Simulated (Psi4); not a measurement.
## C2H4F3Si (charge +1): interaction calculation (part 1 of 3)

C2H4F3Si, charge +1, computed with SAPT(DFT)/jun-cc-pV(D+d)Z, RHF (Psi4 1.11).

The geometry comes from this level: GFN2-xTB.

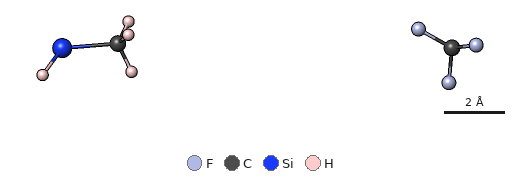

*The structure as given in the input (ball-and-stick view, seen on its broad side).*

The input (job.inp)
```
memory 1.6 GB

molecule mol {
  1 1
  F     -1.730130     2.935780    -0.569820
  C     -2.548170     3.423340    -1.460210
  F     -3.089610     2.537860    -2.241560
  F     -2.158280     4.519460    -2.030140
  --
  0 1
  C      3.555760    -5.137080     2.650110
  Si     4.555020    -6.648350     3.178670
  H      4.219550    -4.301970     2.420300
  H      2.861630    -4.809290     3.426320
  H      2.973820    -5.360340     1.754500
  H      5.583240    -7.190460     2.280450
  symmetry c1
  no_reorient
  no_com
}

set basis jun-cc-pV(D+d)Z
set scf_type df
set freeze_core true
set sapt_dft_functional pbe0
set sapt_dft_grac_shift_a 0.136
set sapt_dft_grac_shift_b 0.17

result, w = energy("sapt(dft)", return_wfn=True)
```

Machine: 1 thread of AMD EPYC (Zen 3), 192 GiB of memory available, shared host.

Launch command:
```bash
psi4 -i job.inp -o job.out -n 1
```

What the program printed
```
Psi4 1.11 release

         ---------------------------------------------------------
                            SAPT(DFT) Procedure

         ---------------------------------------------------------

Warning! The default value of SAPT_DFT_EXCH_DISP_SCALE_SCHEME has changed from DISP to FIXED. Please be careful comparing results with earlier versions.

  ==> Algorithm <==

   SAPT DFT Functional             PBE0
   Monomer A GRAC Shift        0.136000
   Monomer B GRAC Shift        0.170000
   Delta HF                        True
   JK Algorithm                      DF

   Required computations:
     HF   (Dimer)
     HF   (Monomer A)
     HF   (Monomer B)
     DFT  (Monomer A)
     DFT  (Monomer B)

   => Loading Basis Set <=

    Name: JUN-CC-PV(D+D)Z
    Role: ORBITAL
    Keyword: BASIS

         ---------------------------------------------------------
                         SAPT(DFT): delta HF Dimer
         ---------------------------------------------------------
                                   SCF
                              RHF Reference
                        1 Threads,   1525 MiB Core
         ---------------------------------------------------------

  ==> Geometry <==

    Molecular point group: c1
    Full point group: C1

    Geometry (in Angstrom), charge = 1, multiplicity = 1:

       Center              X                  Y                   Z               Mass
    ------------   -----------------  -----------------  -----------------  -----------------
         F           -1.730130000000     2.935780000000    -0.569820000000    18.998403162730
         C           -2.548170000000     3.423340000000    -1.460210000000    12.000000000000
         F           -3.089610000000     2.537860000000    -2.241560000000    18.998403162730
         F           -2.158280000000     4.519460000000    -2.030140000000    18.998403162730
         C            3.555760000000    -5.137080000000     2.650110000000    12.000000000000
         SI           4.555020000000    -6.648350000000     3.178670000000    27.976926534650
         H            4.219550000000    -4.301970000000     2.420300000000     1.007825032230
         H            2.861630000000    -4.809290000000     3.426320000000     1.007825032230
         H            2.973820000000    -5.360340000000     1.754500000000     1.007825032230
         H            5.583240000000    -7.190460000000     2.280450000000     1.007825032230

  Running in c1 symmetry.

  Rotational constants: A =      0.27771  B =      0.00397  C =      0.00394 [cm^-1]
  Rotational constants: A =   8325.62465  B =    119.04102  C =    118.08290 [MHz]
  Nuclear repulsion =  207.453676789709704

  Charge       = 1
  Multiplicity = 1
  Electrons    = 56
  Nalpha       = 28
  Nbeta        = 28

  ==> Algorithm <==

  SCF Algorithm Type is DF.
  DIIS enabled.
  MOM disabled.
  Fractional occupation disabled.
  Guess Type is SAD.
  Energy threshold   = 1.00e-08
  Density threshold  = 1.00e-08
  Integral threshold = 1.00e-12

  ==> Primary Basis <==

  Basis Set: JUN-CC-PV(D+D)Z
    Blend: JUN-CC-PV(D+D)Z
    Number of shells: 63
    Number of basis functions: 137
    Number of Cartesian functions: 144
    Spherical Harmonics?: true
    Max angular momentum: 2

   => Loading Basis Set <=

    Name: (JUN-CC-PV(D+D)Z AUX)
    Role: JKFIT
    Keyword: DF_BASIS_SCF

  ==> Integral Setup <==

  DFHelper Memory: AOs need 0.057 GiB; user supplied 1.118 GiB.
  SCF_SUBTYPE=INCORE selected. In-core MEM_DF algorithm will be used.
  Using in-core AOs.

  ==> MemDFJK: Density-Fitted J/K Matrices <==

    J tasked:                   Yes
    K tasked:                   Yes
    wK tasked:                   No
    Memory [MiB]:              1144
    Algorithm:                 Core
    Schwarz Cutoff:           1E-12
    Mask sparsity (%):      39.3521
    Fitting Condition:        1E-10

   => Auxiliary Basis Set <=

  Basis Set: (JUN-CC-PV(D+D)Z AUX)
    Blend: JUN-CC-PVDZ-JKFIT
    Number of shells: 210
    Number of basis functions: 608
    Number of Cartesian functions: 695
    Spherical Harmonics?: true
    Max angular momentum: 3

  Minimum eigenvalue in the overlap matrix is 1.9430285789E-03.
  Reciprocal condition number of the overlap matrix is 3.0828664616E-04.
    Using symmetric orthogonalization.

  ==> Pre-Iterations <==

  SCF Guess: Superposition of Atomic Densities via on-the-fly atomic UHF (no occupation information).

   -------------------------
    Irrep   Nso     Nmo
   -------------------------
     A        137     137
   -------------------------
    Total     137     137
   -------------------------

  ==> Iterations <==

                           Total Energy        Delta E     RMS |[F,P]|

   @DF-RHF iter SAD:  -664.00646067847401   -6.64006e+02   0.00000e+00
   @DF-RHF iter   1:  -664.56540632913675   -5.58946e-01   5.22853e-03 ADIIS/DIIS
   @DF-RHF iter   2:  -663.86757012518933    6.97836e-01   7.46777e-03 ADIIS/DIIS
   @DF-RHF iter   3:  -664.76679204536833   -8.99222e-01   2.18566e-03 ADIIS/DIIS
   @DF-RHF iter   4:  -664.80108897895309   -3.42969e-02   1.25892e-03 ADIIS/DIIS
   @DF-RHF iter   5:  -664.81842566136697   -1.73367e-02   3.31249e-04 ADIIS/DIIS
   @DF-RHF iter   6:  -664.09523830679643    7.23187e-01   5.05292e-03 ADIIS/DIIS
   @DF-RHF iter   7:  -664.81959371175765   -7.24355e-01   1.46748e-04 ADIIS/DIIS
   @DF-RHF iter   8:  -664.09300243222242    7.26591e-01   5.06395e-03 ADIIS/DIIS
   @DF-RHF iter   9:  -664.09631443465912   -3.31200e-03   5.06665e-03 ADIIS/DIIS
   @DF-RHF iter  10:  -664.09160428361656    4.71015e-03   5.07518e-03 ADIIS/DIIS
   @DF-RHF iter  11:  -664.09013136034878    1.47292e-03   5.08761e-03 ADIIS/DIIS
   @DF-RHF iter  12:  -664.09391922879433   -3.78787e-03   5.05867e-03 ADIIS/DIIS
   @DF-RHF iter  13:  -664.09159341174177    2.32582e-03   5.07328e-03 ADIIS/DIIS
   @DF-RHF iter  14:  -664.09364072785718   -2.04732e-03   5.05954e-03 ADIIS/DIIS
   @DF-RHF iter  15:  -664.81978598603303   -7.26145e-01   8.95446e-05 DIIS
   @DF-RHF iter  16:  -664.48846659926835    3.31319e-01   4.28557e-03 ADIIS/DIIS
   @DF-RHF iter  17:  -664.82123660433956   -3.32770e-01   4.52249e-05 DIIS
   @DF-RHF iter  18:  -664.82174170803034   -5.05104e-04   3.72365e-04 ADIIS/DIIS
   @DF-RHF iter  19:  -664.82176238958846   -2.06816e-05   3.70245e-04 ADIIS/DIIS
   @DF-RHF iter  20:  -664.81135061782732    1.04118e-02   8.83121e-04 ADIIS/DIIS
   @DF-RHF iter  21:  -664.82253851594169   -1.11879e-02   1.91086e-04 ADIIS/DIIS
   @DF-RHF iter  22:  -664.82250262669197    3.58892e-05   1.64335e-04 ADIIS/DIIS
   @DF-RHF iter  23:  -664.82255063376635   -4.80071e-05   1.81603e-04 ADIIS/DIIS
   @DF-RHF iter  24:  -664.82253679428175    1.38395e-05   1.66198e-04 ADIIS/DIIS
   @DF-RHF iter  25:  -664.81380938238806    8.72741e-03   7.83319e-04 ADIIS/DIIS
   @DF-RHF iter  26:  -664.81809397373547   -4.28459e-03   5.88684e-04 ADIIS/DIIS
   @DF-RHF iter  27:  -664.82071030560166   -2.61633e-03   4.25707e-04 ADIIS/DIIS
   @DF-RHF iter  28:  -664.82305672828090   -2.34642e-03   1.24093e-04 ADIIS/DIIS
   @DF-RHF iter  29:  -664.82323996643152   -1.83238e-04   3.57542e-05 DIIS
   @DF-RHF iter  30:  -664.82325573314392   -1.57667e-05   6.73719e-06 DIIS
   @DF-RHF iter  31:  -664.82325633055416   -5.97410e-07   5.16199e-07 DIIS
   @DF-RHF iter  32:  -664.82325632426046    6.29370e-09   8.66781e-07 DIIS
   @DF-RHF iter  33:  -664.82325633380719   -9.54674e-09   1.56627e-08 DIIS
   @DF-RHF iter  34:  -664.82325633375967    4.75211e-11   6.42837e-08 DIIS
   @DF-RHF iter  35:  -664.82325633381345   -5.37739e-11   8.02936e-09 DIIS
  Energy and wave function converged.

  ==> Post-Iterations <==

    Orbital Energies [Eh]
    ---------------------

    Doubly Occupied:

       1A    -68.874529     2A    -26.702930     3A    -26.701009
       4A    -26.698967     5A    -11.919481     6A    -11.300040
       7A     -6.219607     8A     -4.323849     9A     -4.321621
      10A     -4.320712    11A     -2.076470    12A     -1.987675
      13A     -1.982848    14A     -1.277726    15A     -1.162962
      16A     -1.161351    17A     -1.107676    18A     -1.031022
      19A     -1.016840    20A     -1.015111    21A     -0.992367
      22A     -0.990023    23A     -0.976884    24A     -0.722705
      25A     -0.639771    26A     -0.637592    27A     -0.551250
      28A     -0.343102

    Virtual:

      29A     -0.303711    30A     -0.082958    31A     -0.058425
      32A     -0.052897    33A     -0.052217    34A     -0.051896
      35A     -0.012686    36A      0.015809    37A      0.030368
      38A      0.031463    39A      0.054017    40A      0.066856
      41A      0.067997    42A      0.075414    43A      0.077005
      44A      0.091068    45A      0.096975    46A      0.097139
      47A      0.110962    48A      0.117256    49A      0.145265
      50A      0.151056    51A      0.152874    52A      0.155589
      53A      0.181251    54A      0.189231    55A      0.200142
      56A      0.203313    57A      0.212125    58A      0.215445
      59A      0.234140    60A      0.297864    61A      0.298384
      62A      0.353590    63A      0.432749    64A      0.444861
      65A      0.469041    66A      0.480024    67A      0.502974
      68A      0.515692    69A      0.516164    70A      0.532449
      71A      0.567177    72A      0.595170    73A      0.596529
      74A      0.650896    75A      0.719752    76A      0.724294
      77A      0.811309    78A      0.823671    79A      0.880236
      80A      0.905129    81A      0.996934    82A      1.031070
      83A      1.060956    84A      1.062935    85A      1.219157
      86A      1.233929    87A      1.325029    88A      1.389577
      89A      1.389848    90A      1.420526    91A      1.444066
      92A      1.447736    93A      1.479725    94A      1.498756
      95A      1.514191    96A      1.531372    97A      1.533542
      98A      1.603031    99A      1.606402   100A      1.656693
     101A      1.803484   102A      1.806466   103A      1.828420
     104A      1.836828   105A      1.853120   106A      1.939308
     107A      1.947366   108A      2.118650   109A      2.183139
     110A      2.324709   111A      2.339449   112A      2.339568
     113A      2.352180   114A      2.579420   115A      2.712162
     116A      2.715523   117A      2.722579   118A      3.231752
     119A      3.258852   120A      3.286718   121A      3.368816
     122A      3.413935   123A      3.569168   124A      3.602443
     125A      3.602973   126A      3.606135   127A      3.615135
     128A      3.616357   129A      3.625530   130A      3.811576
     131A      3.817870   132A      3.832772   133A      4.147030
     134A      4.154714   135A      4.329806   136A      4.358431
     137A      4.362387

    Final Occupation by Irrep:
              A
    DOCC [    28 ]
    NA   [    28 ]
    NB   [    28 ]

  @DF-RHF Final Energy:  -664.82325633381345

   => Energetics <=

    Nuclear Repulsion Energy =            207.4536767897097036
    One-Electron Energy =               -1322.4416216892827833
    Two-Electron Energy =                 450.1646885657595476
    Total Energy =                       -664.8232563338134469

Computation Completed

Properties will be evaluated at   0.000000,   0.000000,   0.000000 [a0]

Properties computed using the SCF density matrix

 Multipole Moments:

 ------------------------------------------------------------------------------------
     Multipole            Electronic (a.u.)      Nuclear  (a.u.)        Total (a.u.)
 ------------------------------------------------------------------------------------

 L = 1.  Multiply by 2.5417464519 to convert [e a0] to [Debye]
 Dipole X            :        -45.6548830           42.8058494           -2.8490336
 Dipole Y            :         70.2789575          -66.2982065            3.9807510
 Dipole Z            :        -35.8026100           33.9180706           -1.8845394
 Magnitude           :                                                    5.2454609

 ------------------------------------------------------------------------------------

	total time  =          5 seconds =       0.08 minutes

   => Loading Basis Set <=

    Name: JUN-CC-PV(D+D)Z
    Role: ORBITAL
    Keyword: BASIS

         ---------------------------------------------------------
                       SAPT(DFT): delta HF Monomer A
         ---------------------------------------------------------
                                   SCF
                              RHF Reference
                        1 Threads,   1525 MiB Core
         ---------------------------------------------------------

  ==> Geometry <==

    Molecular point group: c1
    Full point group: C1

    Geometry (in Angstrom), charge = 1, multiplicity = 1:

       Center              X                  Y                   Z               Mass
    ------------   -----------------  -----------------  -----------------  -----------------
         F           -1.730130000000     2.935780000000    -0.569820000000    18.998403162730
         C           -2.548170000000     3.423340000000    -1.460210000000    12.000000000000
         F           -3.089610000000     2.537860000000    -2.241560000000    18.998403162730
         F           -2.158280000000     4.519460000000    -2.030140000000    18.998403162730
      Gh(C)           3.555760000000    -5.137080000000     2.650110000000    12.000000000000
      Gh(SI)          4.555020000000    -6.648350000000     3.178670000000    27.976926534650
      Gh(H)           4.219550000000    -4.301970000000     2.420300000000     1.007825032230
      Gh(H)           2.861630000000    -4.809290000000     3.426320000000     1.007825032230
      Gh(H)           2.973820000000    -5.360340000000     1.754500000000     1.007825032230
      Gh(H)           5.583240000000    -7.190460000000     2.280450000000     1.007825032230

  Running in c1 symmetry.

  Rotational constants: A =      0.27771  B =      0.00397  C =      0.00394 [cm^-1]
  Rotational constants: A =   8325.62465  B =    119.04102  C =    118.08290 [MHz]
  Nuclear repulsion =  124.535340062308435

  Charge       = 1
  Multiplicity = 1
  Electrons    = 32
  Nalpha       = 16
  Nbeta        = 16

   => Loading Basis Set <=

    Name: (JUN-CC-PV(D+D)Z AUX)
    Role: JKFIT
    Keyword: DF_BASIS_SCF

  Using user-supplied JK object.

Re-using passed JK object instead of rebuilding
  ==> Integral Setup <==
```

Run time: the Psi4 run behind this (10 atoms in its input) needed 80 s (wall time) on one thread of AMD EPYC 7R43 (Zen 3). The machine was shared, so the time is rough.
